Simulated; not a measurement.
**Run report: RbErSe$_{2}$, single-point calculation (part 1 of 3)**

- system: RbErSe$_{2}$ (8 atoms in the cell)
- method: DFT LDA, scalar-relativistic, plane waves, PAW

The structure was built on a prototype by a generator; it need not be a known phase. The run did not end well. It belongs to a series of runs on one base structure; here: random orbitals: harmonics, low filling.

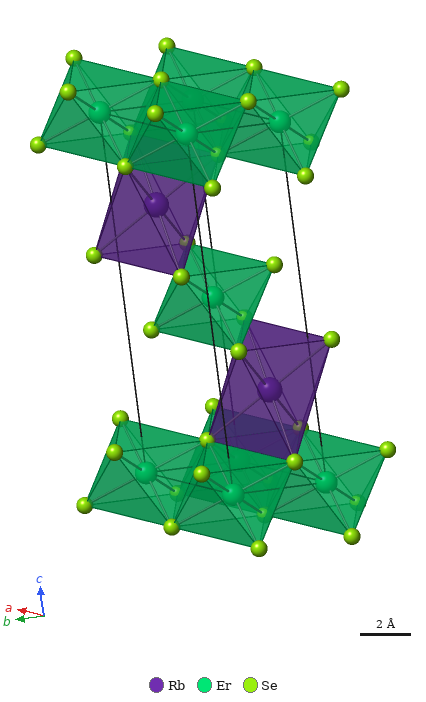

The structure (polyhedral view of the reduced cell, seen at an oblique angle; polyhedra are completed across the faces of the cell). An atom can appear more than once, as a periodic image.

Input
```yaml
crystal:
  lattice:
    - [2.10586389, -1.21582109, 15.29017902]
    - [-2.10586389, -1.21582109, 15.29017902]
    - [0.0, -4.86328434, 15.29017902]
  atoms:
    - { symbol: Rb, position: [0.5, 0.5, 0.75] }
    - { symbol: Er, position: [0.0, 0.0, 0.0], spin: 1.0 }
    - { symbol: Se, position: [0.2667, 0.2667, 0.86665] }
    - { symbol: Se, position: [0.7333, 0.7333, 0.63335] }
    - { symbol: Rb, position: [0.5, 0.5, 0.25] }
    - { symbol: Er, position: [0.0, 0.0, 0.5], spin: -1.0 }
    - { symbol: Se, position: [0.2667, 0.2667, 0.36665] }
    - { symbol: Se, position: [0.7333, 0.7333, 0.13335] }
basis:
  ecutwfc: 420
  ecutrho_ratio: 4
kpoints:
  mp_grid: { grid: [5, 5, 5] }
hamiltonian:
  xc: lda
  hubbard:
    sites:
      - { site: 1, l: f, u_eff: 0.0, starting_ns: [{ spin: up, occupation_matrix: s1up }, { spin: down, occupation_matrix: s1down }] }
      - { site: 5, l: f, u_eff: 0.0, starting_ns: [{ spin: up, occupation_matrix: s5up }, { spin: down, occupation_matrix: s5down }] }
    occupation_matrices:
      s1up:
        matrix:
          - [0.97, 0.0, 0.0, 0.0, 0.0, 0.0, 0.0]
          - [0.0, 0.97, 0.0, 0.0, 0.0, 0.0, 0.0]
          - [0.0, 0.0, 0.97, 0.0, 0.0, 0.0, 0.0]
          - [0.0, 0.0, 0.0, 0.97, 0.0, 0.0, 0.0]
          - [0.0, 0.0, 0.0, 0.0, 0.02, 0.0, 0.0]
          - [0.0, 0.0, 0.0, 0.0, 0.0, 0.97, 0.0]
          - [0.0, 0.0, 0.0, 0.0, 0.0, 0.0, 0.97]
      s1down:
        matrix:
          - [0.02, 0.0, 0.0, 0.0, 0.0, 0.0, 0.0]
          - [0.0, 0.97, 0.0, 0.0, 0.0, 0.0, 0.0]
          - [0.0, 0.0, 0.02, 0.0, 0.0, 0.0, 0.0]
          - [0.0, 0.0, 0.0, 0.97, 0.0, 0.0, 0.0]
          - [0.0, 0.0, 0.0, 0.0, 0.97, 0.0, 0.0]
          - [0.0, 0.0, 0.0, 0.0, 0.0, 0.97, 0.0]
          - [0.0, 0.0, 0.0, 0.0, 0.0, 0.0, 0.97]
      s5up:
        matrix:
          - [0.97, 0.0, 0.0, 0.0, 0.0, 0.0, 0.0]
          - [0.0, 0.02, 0.0, 0.0, 0.0, 0.0, 0.0]
          - [0.0, 0.0, 0.97, 0.0, 0.0, 0.0, 0.0]
          - [0.0, 0.0, 0.0, 0.97, 0.0, 0.0, 0.0]
          - [0.0, 0.0, 0.0, 0.0, 0.97, 0.0, 0.0]
          - [0.0, 0.0, 0.0, 0.0, 0.0, 0.02, 0.0]
          - [0.0, 0.0, 0.0, 0.0, 0.0, 0.0, 0.97]
      s5down:
        matrix:
          - [0.97, 0.0, 0.0, 0.0, 0.0, 0.0, 0.0]
          - [0.0, 0.97, 0.0, 0.0, 0.0, 0.0, 0.0]
          - [0.0, 0.0, 0.02, 0.0, 0.0, 0.0, 0.0]
          - [0.0, 0.0, 0.0, 0.97, 0.0, 0.0, 0.0]
          - [0.0, 0.0, 0.0, 0.0, 0.97, 0.0, 0.0]
          - [0.0, 0.0, 0.0, 0.0, 0.0, 0.97, 0.0]
          - [0.0, 0.0, 0.0, 0.0, 0.0, 0.0, 0.97]
    ns_hold: { iters: 5 }
scf:
  occupations: { method: gaussian, width: 0.05 }
  lower_state_search: "off"
  max_iter: 150
output:
  forces: true
  stress: true
  eigenvalues: true
  populations: true
  hubbard: { sites: [{ site: 1, l: f }, { site: 5, l: f }] }
magnetization:
  spin_polarized: true
```

Machine: 8 threads of Arm Neoverse N1, 16 GiB of memory available, shared host.

Launch command:
```bash
dft run input.yaml --threads 8 --pin off --max-ram 12288MiB --backend cpu --events-out ev --progress --plain --runs-dir out
```

Log
```
Warning: crystal.symmetry: narrowed to the stabiliser of the occupation matrices — unitary ops 12 → 4, anti-unitary 12 → 0; lowered by the specified shells (site 1, l: f), (site 5, l: f); largest admitted image defect 4.4e-16, smallest excluded 7.1e-1 — at a splitting's scale: the group the occupation matrices' own texture admits
basis.fft_grid_basis auto: the FFT boxes are laid along the combinations [[1, 0, -1], [0, 1, -1], [1, 1, -1]] of the cell's own vectors, 4.212, 4.212 and 15.482 Å long. The dense box has 30×30×108 points. Along the cell's own vectors, as sized, it would have 108×108×108, 12.96 times as many. Of the 12 symmetry operations that the crystal satisfies within crystal.symmetry.tolerance (time reversal apart; of a slab, those that keep its plane) the dense box along the cell's own vectors carries 12, and the one as laid loses 8 of those. basis.fft_grid_basis: typed keeps the cell's own vectors: state it where this run's energies or levels are differenced outside the engine with another run's, or held beside a run that keeps those vectors.
Rb: projections on atomic orbitals take those of the free atom [Ar 3d10] 4s2 4p6 5s1, of charge +0.00 (hamiltonian.pseudopotentials.projection_atoms); the dataset's partial waves leave at most 2.5e-6 of an orbital's norm unspanned inside its sphere
Er: projections on atomic orbitals take those of the free atom [Kr 4d10] 4f12 5s2 5p6 5d0 6s2, of charge +0.00 (hamiltonian.pseudopotentials.projection_atoms); the dataset's partial waves leave at most 1.3e-4 of an orbital's norm unspanned inside its sphere
Se: projections on atomic orbitals take those of the free atom [Ar] 3d10 4s2 4p4, of charge +0.00 (hamiltonian.pseudopotentials.projection_atoms); the dataset's partial waves leave at most 2.3e-6 of an orbital's norm unspanned inside its sphere
Engine: dft, aarch64-unknown-linux-gnu
Pseudopotentials: kind: paw
Pseudopotential: Rb, paw, valence charge 9, recommended cutoff 420 eV (normal), Rb.paw
Pseudopotential: Er, paw, valence charge 22, recommended cutoff 420 eV (normal), Er.paw
Pseudopotential: Se, paw, valence charge 16, recommended cutoff 420 eV (normal), Se.paw
Functional definition: SPW92
  exchange = slater_x
  correlation = pw_c
Crystal: 8 atoms, lattice volume = 234.890 Å³
Basis set: ecut = 420 eV, 4551 PW (Γ), FFT grids on a1−a3, a2−a3, a1+a2−a3
Bands: 77, of which v1, the nominal top of the filled ones, is band 63 counted from 1 (62 counted from 0)
Symmetry: 4 space group operations
k-points: 39 of 125
Non-local potential: Rb, projectors of the file, l = 0: 3, l = 1: 2, l = 2: 2
Non-local potential: Er, projectors of the file, l = 0: 3, l = 1: 2, l = 2: 2, l = 3: 3
Non-local potential: Se, projectors of the file, l = 0: 2, l = 1: 2, l = 2: 3, l = 3: 1
PAW form: soft (Blöchl's): semilocal exchange-correlation on the pseudo side does not see the compensation charge
PAW frozen core: Rb, regenerated for the run's functional, and the local potential with it (the file was generated under x = pbe(κ = 0.804, μ = 0.2195149727645171), c = pbe(β = 0.06672455060314922))
PAW frozen core: Er, regenerated for the run's functional, and the local potential with it (the file was generated under x = pbe(κ = 0.804, μ = 0.2195149727645171), c = pbe(β = 0.06672455060314922))
PAW frozen core: Se, regenerated for the run's functional, and the local potential with it (the file was generated under x = pbe(κ = 0.804, μ = 0.2195149727645171), c = pbe(β = 0.06672455060314922))
PAW one-centre angular grid: Rb, 110 points (default); XC on 64 Gauss nodes
PAW one-centre angular grid: Er, 590 points (default); XC on 64 Gauss nodes
PAW one-centre angular grid: Se, 590 points (default); XC on 64 Gauss nodes
Initial density: superposition of atomic densities (chi_scale 0.1, normalization cell, long waves kept (reshape's long-wave potential 0.05 eV rms))
Starting moments: Σ|m| = 2 μB on 2 of 8 sites
Initial wavefunctions: pseudopotential atomic-orbital guess
Functional: x = slater, c = lda
```

Timing: the run behind this (8 atoms in its input) was stopped at its time limit after 7.8 min of wall time on 8 threads of Arm Neoverse N1. The machine was shared, so the time is rough. The program was a development build.
